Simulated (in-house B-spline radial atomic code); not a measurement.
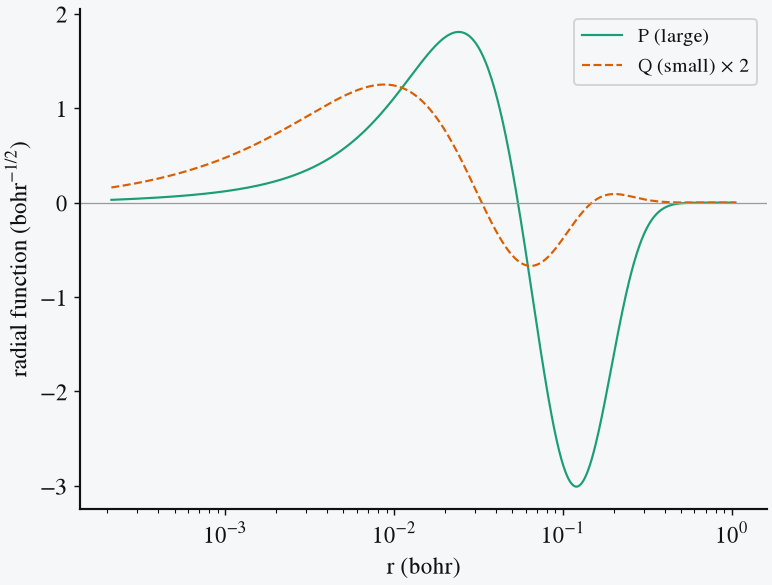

The Am⁵⁵⁺ ion; electrons: [Ne] 3s2 3p5 3d10 4s2 4p6 4d5 (3p1/2: 2, 3p3/2: 3, 4d3/2: 2, 4d5/2: 3). Method: Dirac-Hartree-Fock, average of configuration, Fermi nucleus, basis-set limit; computed with an in-house B-spline radial code.

The plot shows the large and small radial components of one occupied spinor.

> Which spinor (n, l, j) is it?

It is 3p1/2. The spinor has κ = 1: the large component has l = 1 and 1 radial node (r = 0.0540 bohr), the small one has l = 0. The small component carries 1.2 % of the norm; ⟨r⟩ = 0.130 bohr and the eigenvalue is −8764 eV. The nodes of P give n − l − 1 and its extent picks the shell; Q has as many nodes as P for κ < 0 and one more for κ > 0.

Timing: the calculation behind this needed 0.45 s on one thread (processor not recorded).
